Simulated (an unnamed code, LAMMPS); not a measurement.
# Which site? N in place of O in glassy 67P2O5-33MgO (mol %) (80 atoms), part 4 of 5

At which site of glassy 67P2O5-33MgO (mol %) (80 atoms) does N in place of O cost least, and what about the site decides it?

unnamed code; Kohn-Sham DFT, PBE, PAW (set soft_2), plane waves.

The cell: 20 P, 5 Mg and 55 O. The quench rate of 25 K/ps is orders of magnitude faster than experiment. The network of bonds at the start is that of the classical potential that made the cell. The Brillouin zone is sampled at Γ only, in a cell whose shortest periodic width is 10 Å.

So far. Step 7 (N on a site of O, site O55): The relaxation converged after 16 steps, 0.328 eV below its start, with a largest force component of 0.046 eV/Å.

## Step 8: N on a site of O, site O31

The site has 2 bonded neighbours (P2) at 1.66 Å on average. 

The input, input.yaml:

```yaml
crystal:
  lattice:
    - [9.9517, 0.0, 0.0]
    - [0.0, 9.9517, 0.0]
    - [0.0, 0.0, 9.9517]
  atoms:
    [... atom lines 1 to 27 left out ...]
    - { symbol: O, position: [0.93403, 0.37719, 0.96541] }
    - { symbol: O, position: [0.98126, 0.10757, 0.08453] }
    - { symbol: O, position: [0.20664, 0.44228, 0.86653] }
    - { symbol: "N", position: [0.51511, 0.11777, 0.01599], spin: 0.6 }
    - { symbol: O, position: [0.24345, 0.49681, 0.58124] }
    - { symbol: O, position: [0.5591, 0.79437, 0.95602] }
    - { symbol: O, position: [0.28128, 0.08266, 0.012] }
    [... atom lines 35 to 80 left out ...]
magnetization:
  spin_polarized: true
kpoints:
  mp_grid: { grid: [1, 1, 1] }
hamiltonian:
  xc: pbe
scf:
  occupations: { method: fermi_dirac, width: 0.025 }
  lower_state_search: "off"
output:
  forces: true
  eigenvalues: true
relax:
  f_tol: 0.05
  max_steps: 90
```

Command:

```bash
$ dft run input.yaml --threads 4 --pin off --max-ram 8192MiB --backend cpu --events-out ev --progress --plain --runs-dir out
```

Numbers of over 12 decimals in the logs are rounded to 6 here.

Output:

```text
[...]
Crystal: 80 atoms, lattice volume = 985.580 Å³
Basis set: ecut = 420 eV, 19309 PW (Γ), exchange–correlation on 144×144×144 points (8 copies of the dense FFT grid, shifted against one another)
Bands: 321, of which v1, the nominal top of the filled ones, is band 240 counted from 1 (239 counted from 0)
Symmetry: 1 space group operations
[...]
k-points: 1
[...]
Starting moments: Σ|m| = 1.8 μB on 3 of 80 sites
[...]
SCF iter   1: F=—  HF=-55835.002350 eV  |F-HF|=—  |Δ(HF+E_count)|=         —  Δρ=6.39e-2 (↑6.23e-2 ↓6.39e-2)  dr2=1.70e2  dr2_m=3.03e-1  M=0.192 μB ∫|m|=0.385 μB  β_m=0.30  ethr=3.10e-3  ⟨swp⟩=7.0  Hψ=3246  notcnv=0  defer=55
[...]
spin=Collinear: Kerker preconditioning applied to the charge; magnetization (m = ρ↑ − ρ↓) channel mixes plain (no charge-response kernel on spin).
SCF iter   2: F=—  HF=-55805.992269 eV  |F-HF|=—  |Δ(HF+E_count)|=    2.90e1  Δρ=3.67e-2 (↑3.67e-2 ↓3.66e-2)  dr2=6.86e1  dr2_m=2.51e-1  M=1.000 μB ∫|m|=1.061 μB  β_m=0.30  ethr=3.10e-3  ⟨swp⟩=3.0  Hψ=1168  notcnv=0  defer=154
[...]
SCF iter   4: F=—  HF=-55788.049238 eV  |F-HF|=—  |Δ(HF+E_count)|=    3.00e0  Δρ=1.52e-2 (↑1.32e-2 ↓1.52e-2)  dr2=8.05e0  dr2_m=1.70e-1  M=1.000 μB ∫|m|=1.046 μB  β_m=0.30  ethr=3.10e-3  ⟨swp⟩=3.0  Hψ=779  notcnv=0  defer=148
[...]
SCF iter   8: F=—  HF=-55785.679611 eV  |F-HF|=—  |Δ(HF+E_count)|=   2.03e-2  Δρ=1.78e-3 (↑1.78e-3 ↓1.73e-3)  dr2=8.64e-3  dr2_m=2.60e-2  M=1.000 μB ∫|m|=1.061 μB  β_m=0.30  ethr=1.00e-5  ⟨swp⟩=3.0  Hψ=892  notcnv=0  defer=153
[...]
SCF iter  10: F=—  HF=-55785.711652 eV  |F-HF|=—  |Δ(HF+E_count)|=   2.01e-2  Δρ=4.28e-4 (↑4.28e-4 ↓3.71e-4)  dr2=4.34e-3  dr2_m=1.76e-4  M=1.000 μB ∫|m|=1.084 μB  β_m=0.58  ethr=1.20e-6  ⟨swp⟩=3.0  Hψ=1270  notcnv=0  defer=153
[...]
SCF iter  14: F=-55785.711017 eV  HF=-55785.711018 eV  |F-HF|=1.33e-6  |Δ(HF+E_count)|=   8.30e-6  Δρ=3.18e-5 (↑9.59e-6 ↓3.18e-5)  dr2=6.42e-6  dr2_m=2.60e-6  M=1.000 μB ∫|m|=1.088 μB  β_m=0.93  ethr=3.71e-9  ⟨swp⟩=4.0  Hψ=2203  notcnv=0
SCF iter  15: F=-55785.711018 eV  HF=-55785.711023 eV  |F-HF|=5.22e-6  |Δ(HF+E_count)|=   5.36e-6  Δρ=2.10e-5 (↑1.46e-5 ↓2.10e-5)  dr2=7.35e-6  dr2_m=6.92e-7  M=1.000 μB ∫|m|=1.088 μB  ethr=1.34e-9  ⟨swp⟩=4.0  Hψ=2349  notcnv=0
SCF 1 converged in 15 iterations: F = -55785.711018 eV  dr2 = 7.35e-6
[...]
relax step   1: F+E_penalty+E_count = -55785.71101806 eV  Δ(F+E_penalty+E_count) = +0.000e0 eV  max|allowed force component| = 2.622e0 eV/Å  Δτ_max = 0.0000 Å  (15 SCF iters, dr2 threshold 6.25e-5 eV, accepted)
[... from here on, the SCF cycles and remarks between the steps are left out ...]
relax step   2: F+E_penalty+E_count = -55785.83261961 eV  Δ(F+E_penalty+E_count) = -1.216e-1 eV  max|allowed force component| = 1.549e0 eV/Å  Δτ_max = 0.0305 Å  (7 SCF iters, dr2 threshold 1.00e-4 eV, accepted)
relax step   3: F+E_penalty+E_count = -55785.96088658 eV  Δ(F+E_penalty+E_count) = -1.283e-1 eV  max|allowed force component| = 4.817e-1 eV/Å  Δτ_max = 0.0789 Å  (8 SCF iters, dr2 threshold 1.00e-4 eV, accepted)
relax step   4: F+E_penalty+E_count = -55785.81129519 eV  Δ(F+E_penalty+E_count) = +1.496e-1 eV  max|allowed force component| = 1.282e0 eV/Å  Δτ_max = 0.2000 Å  (8 SCF iters, dr2 threshold 2.24e-5 eV, rejected (line search))
relax step   5: F+E_penalty+E_count = -55786.02213002 eV  Δ(F+E_penalty+E_count) = -6.124e-2 eV  max|allowed force component| = 1.388e-1 eV/Å  Δτ_max = 0.0877 Å  (10 SCF iters, accepted)
relax step   6: F+E_penalty+E_count = -55786.01189421 eV  Δ(F+E_penalty+E_count) = +1.024e-2 eV  max|allowed force component| = 3.657e-1 eV/Å  Δτ_max = 0.1000 Å  (9 SCF iters, rejected (line search))
relax step   7: F+E_penalty+E_count = -55786.04346680 eV  Δ(F+E_penalty+E_count) = -2.134e-2 eV  max|allowed force component| = 1.333e-1 eV/Å  Δτ_max = 0.0489 Å  (9 SCF iters, accepted)
relax step   8: F+E_penalty+E_count = -55786.05261957 eV  Δ(F+E_penalty+E_count) = -9.153e-3 eV  max|allowed force component| = 6.304e-2 eV/Å  Δτ_max = 0.0500 Å  (9 SCF iters, accepted)
relax step   9: F+E_penalty+E_count = -55786.06302734 eV  Δ(F+E_penalty+E_count) = -1.041e-2 eV  max|allowed force component| = 8.636e-2 eV/Å  Δτ_max = 0.0738 Å  (9 SCF iters, accepted)
relax step  10: F+E_penalty+E_count = -55786.07363840 eV  Δ(F+E_penalty+E_count) = -1.061e-2 eV  max|allowed force component| = 1.316e-1 eV/Å  Δτ_max = 0.1110 Å  (9 SCF iters, accepted)
relax step  11: F+E_penalty+E_count = -55786.07824319 eV  Δ(F+E_penalty+E_count) = -4.605e-3 eV  max|allowed force component| = 1.364e-1 eV/Å  Δτ_max = 0.1036 Å  (6 SCF iters, dr2 threshold 1.73e-5 eV, accepted)
relax step  12: F+E_penalty+E_count = -55786.06018225 eV  Δ(F+E_penalty+E_count) = +1.806e-2 eV  max|allowed force component| = 3.311e-1 eV/Å  Δτ_max = 0.2000 Å  (7 SCF iters, dr2 threshold 1.86e-5 eV, rejected (line search))
relax step  13: F+E_penalty+E_count = -55786.11016149 eV  Δ(F+E_penalty+E_count) = -3.192e-2 eV  max|allowed force component| = 8.165e-2 eV/Å  Δτ_max = 0.0959 Å  (10 SCF iters, accepted)
relax step  14: F+E_penalty+E_count = -55786.12966682 eV  Δ(F+E_penalty+E_count) = -1.951e-2 eV  max|allowed force component| = 8.774e-2 eV/Å  Δτ_max = 0.1000 Å  (9 SCF iters, accepted)
relax step  15: F+E_penalty+E_count = -55786.17811759 eV  Δ(F+E_penalty+E_count) = -4.845e-2 eV  max|allowed force component| = 1.847e-1 eV/Å  Δτ_max = 0.1471 Å  (8 SCF iters, dr2 threshold 2.76e-6 eV, accepted)
relax step  16: F+E_penalty+E_count = -55786.26205426 eV  Δ(F+E_penalty+E_count) = -8.394e-2 eV  max|allowed force component| = 2.772e-1 eV/Å  Δτ_max = 0.1905 Å  (7 SCF iters, dr2 threshold 3.41e-5 eV, accepted)
relax step  17: F+E_penalty+E_count = -55786.35406510 eV  Δ(F+E_penalty+E_count) = -9.201e-2 eV  max|allowed force component| = 3.374e-1 eV/Å  Δτ_max = 0.1949 Å  (6 SCF iters, dr2 threshold 7.69e-5 eV, accepted)
relax step  18: F+E_penalty+E_count = -55786.47082213 eV  Δ(F+E_penalty+E_count) = -1.168e-1 eV  max|allowed force component| = 5.035e-1 eV/Å  Δτ_max = 0.1952 Å  (6 SCF iters, dr2 threshold 1.00e-4 eV, accepted)
relax step  19: F+E_penalty+E_count = -55786.56809294 eV  Δ(F+E_penalty+E_count) = -9.727e-2 eV  max|allowed force component| = 3.170e-1 eV/Å  Δτ_max = 0.1960 Å  (6 SCF iters, dr2 threshold 1.00e-4 eV, accepted)
relax step  20: F+E_penalty+E_count = -55786.60946244 eV  Δ(F+E_penalty+E_count) = -4.137e-2 eV  max|allowed force component| = 4.208e-1 eV/Å  Δτ_max = 0.1602 Å  (7 SCF iters, dr2 threshold 3.98e-5 eV, accepted)
relax step  21: F+E_penalty+E_count = -55786.63260012 eV  Δ(F+E_penalty+E_count) = -2.314e-2 eV  max|allowed force component| = 1.776e-1 eV/Å  Δτ_max = 0.0605 Å  (5 SCF iters, dr2 threshold 7.02e-5 eV, accepted)
relax step  22: F+E_penalty+E_count = -55786.63536108 eV  Δ(F+E_penalty+E_count) = -2.761e-3 eV  max|allowed force component| = 3.872e-1 eV/Å  Δτ_max = 0.0233 Å  (6 SCF iters, dr2 threshold 5.61e-6 eV, accepted)
relax step  23: F+E_penalty+E_count = -55786.63107841 eV  Δ(F+E_penalty+E_count) = +4.283e-3 eV  max|allowed force component| = 4.907e-1 eV/Å  Δτ_max = 0.0456 Å  (6 SCF iters, dr2 threshold 2.67e-5 eV, rejected (line search))
relax step  24: F+E_penalty+E_count = -55786.64605137 eV  Δ(F+E_penalty+E_count) = -1.069e-2 eV  max|allowed force component| = 1.709e-1 eV/Å  Δτ_max = 0.0220 Å  (9 SCF iters, accepted)
relax step  25: F+E_penalty+E_count = -55786.63043092 eV  Δ(F+E_penalty+E_count) = +1.562e-2 eV  max|allowed force component| = 2.123e-1 eV/Å  Δτ_max = 0.1000 Å  (7 SCF iters, dr2 threshold 5.69e-6 eV, rejected (line search))
relax step  26: F+E_penalty+E_count = -55786.65006686 eV  Δ(F+E_penalty+E_count) = -4.015e-3 eV  max|allowed force component| = 4.211e-2 eV/Å  Δτ_max = 0.0269 Å  (9 SCF iters, accepted)
SCF converged after 9 iterations
Magnetization: 1.0000 μB (240.0000 up, 239.0000 down)
Absolute magnetization: 1.1021 μB (∫|ρ↑−ρ↓|, with the PAW one-centre terms)
[...]
Per-site moments (μB) at R_I (Å): [(-2.458146827726641e-6, 0.607559), (-0.000189113, 0.619078), (5.411668846097027e-5, 0.611071), (0.000613654, 0.605611), (-0.00138423, 0.658029), [...]
Free energy (F): -55786.650067 eV
[...]
Internal energy: -55786.650067 eV  (E = F + TS)
E sigma→0 (E₀):  -55786.650067 eV
Fermi energy:    4.375201 eV
[...]
Σ components = -55786.650067   (vs F -55786.650067, Δ=0.00e0)
--- Forces (eV/Å), atoms counted from 1 ---
  atom   1  P      0.01386406     0.00860444     0.00195405
  atom   2  P     -0.00618217     0.01244578     0.01131279
  atom   3  P      0.00420913    -0.01549765     0.02301401
  atom   4  P      0.00270598     0.01474234    -0.01092703
[...]
atom  80  O      0.00049169     0.00196528    -0.00456939
  max |Σ_I F_I| component: 3.16e-5 eV/Å
--- Band table (eV) ---
[...]
--- Relaxed structure (26 steps of the walk, 21 accepted, 0 SCFs on fresh bases) ---
  F+E_penalty+E_count = -55786.65006686 eV   max|allowed force component| = 4.211e-2 eV/Å
  atoms:
    - { symbol: P, position: [0.931791, 0.781484, 0.295209] }
    - { symbol: P, position: [0.287620, 0.052929, 0.849330] }
    - { symbol: P, position: [0.613199, 0.842847, 0.838038] }
    - { symbol: P, position: [0.818332, 0.373926, 0.037731] }
[...]
- { symbol: O, position: [0.082768, 0.266418, 0.689671] }
```

The job ended after 8.4 min (4 threads of Arm Neoverse V2, shared host; peak memory 1.9 GiB; 32 min of CPU time).

The relaxation converged after 26 steps, 0.939 eV below its start, with a largest force component of 0.042 eV/Å.

A closer look about the N atom, after relaxation: 11 atoms, nearest first, numbered in the order of the input, with positions taken from that point.

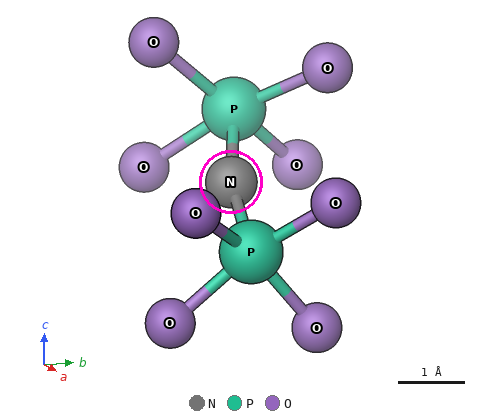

The atoms of the table, within 2.7 Å (arrows a, b, c point along x, y, z); some may hide others; the central atom is ringed.

| atom | x | y | z | distance (Å) | bonds | moment (μB) |
| --- | --- | --- | --- | --- | --- | --- |
| N31 | 0.00 | 0.00 | 0.00 | 0.00 | 2 | 0.45 |
| P5 | 1.36 | -0.12 | -0.82 | 1.60 | 5 | 0.00 |
| P15 | -1.40 | 0.49 | 0.85 | 1.71 | 6 | 0.00 |
| O34 | -2.20 | -0.68 | -0.16 | 2.31 | 2 | 0.09 |
| O40 | -0.36 | 1.65 | 1.64 | 2.35 | 2 | 0.03 |
| O37 | 2.19 | 0.96 | 0.05 | 2.39 | 2 | 0.06 |
| O39 | -1.15 | -0.90 | 2.01 | 2.48 | 2 | 0.00 |
| O68 | 1.07 | -1.31 | -1.94 | 2.57 | 2 | 0.02 |
| O56 | -1.96 | 1.72 | -0.19 | 2.61 | 2 | 0.00 |
| O43 | 1.25 | 1.00 | -2.08 | 2.63 | 2 | 0.00 |
| O38 | 2.34 | -1.35 | 0.03 | 2.70 | 2 | 0.00 |

The column of bonds counts only the pairs O-P within 2.11 Å, O-Mg within 2.62 Å, P-N within 2.12 Å; other neighbours, such as metal atoms beside each other in a compound, aren't counted, and periodic images can show an atom twice.

The largest move is 1.07 Å, by Mg21.

(Continued in part 5 of 5.)

[Logs are printed without paths, hosts, clocks, repeated set-up lines and the standing remarks that a program may print on its own settings, such as how far it seeks lower states.]

[Hosts, paths, dates, database ids (printed as entryN), source tags and the programs' standing remarks are cut or masked in the printed files.]
